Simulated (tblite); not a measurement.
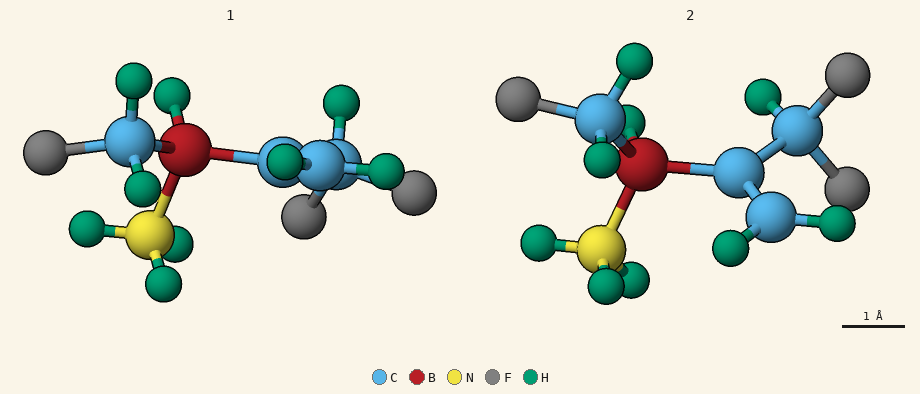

Two geometries of C₄H₉BF₃N, drawn at one scale. One is the start of a relaxation, the other its converged end. A ball-and-stick model, seen at a tilt.

Method: GFN2-xTB geometry optimisation, gas phase in tblite. 

### Which one is relaxed?

Structure 1 is the relaxed one. Over 190 geometry steps the energy falls by 47.9 kJ/mol. The atom that moves furthest after the best rigid fit is an F atom (2.02 Å). Largest moves by element: F 2.02 Å, H 1.51 Å, C 0.91 Å, N 0.45 Å, B 0.26 Å. Some distances before and after: B–N 1.542 → 1.633 Å, H–N 1.052 → 1.016 Å, B–C 1.582 → 1.614 Å, C–F 1.386 → 1.357 Å. Bond angles that change, for instance: N–B–C 110.1° → 103.1°, C–C–B 120.8° → 126.9°, B–C–C 120.6° → 115.0°. Among other motions, groups turn about C–C by about 75°, B–C by about 55°.

The GFN2-xTB geometry optimisation behind this (18 atoms in its input) took 2.3 s (wall time) on one thread of Arm Neoverse N1, with a peak memory of 0.18 GiB. The host was shared with other jobs, which can slow a run.
